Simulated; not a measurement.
| atom | x (Å) | y (Å) | z (Å) |
| --- | --- | --- | --- |
| C | -2.5445 | 0.7155 | 1.3987 |
| C | -1.2687 | -0.1014 | 1.2150 |
| C | 0.6492 | -1.2075 | -0.6959 |
| S | -0.6034 | 0.1171 | -0.5092 |
| H | -3.3601 | 0.3567 | 0.7635 |
| H | -2.8630 | 0.6035 | 2.4402 |
| H | -2.3827 | 1.7811 | 1.2124 |
| H | -1.4160 | -1.1728 | 1.3731 |
| H | -0.4548 | 0.2520 | 1.8550 |
| H | -1.6224 | -0.4547 | -1.1921 |
| H | 0.9337 | -1.2349 | -1.7505 |
| H | 1.5110 | -0.9139 | -0.0926 |
| H | 0.2473 | -2.1679 | -0.3695 |

Geometry: B3LYP/6-31G*.

Level of theory: isolated molecule in a Gaussian basis; Kohn-Sham density functional theory, functional PBE0.

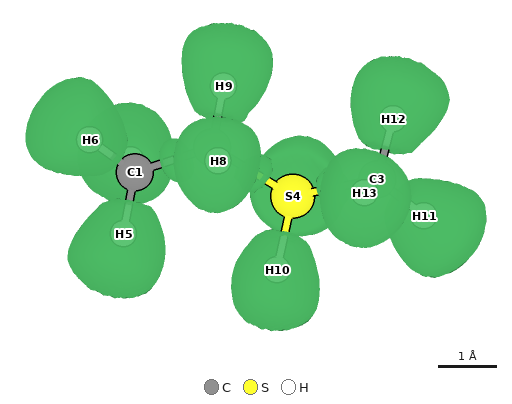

C3H9S (SMILES CC[SH+]C) (charge +1). Isosurface of the ELF at 0.85 (green), seen at a tilt. Core shells and regions of very low density are left out.

**Where are the electrons localised?**

The surface consists of one region between bonded C–C atoms (shared pairs), two regions between bonded C–S atoms (shared pairs), nine regions around hydrogen nuclei and one lobe on S, pointing away from the bonds (lone pairs).

Values along some short contacts:
C–C (1.53 Å): the ELF peaks at about 0.95 between the atoms: localised, covalent bonding. C–S (1.83 Å): the ELF peaks at about 0.95 between the atoms (a shared electron pair).

Cost: the run behind this (13 atoms in its input) needed 17 s of wall time on one thread of Arm Neoverse V1. The command was `dft run input.yaml --threads 1 --pin off --max-ram 2610MiB --events-out events.jsonl --progress --plain --runs-dir runs`. The host was shared, so the time is rough. The program was a development build.
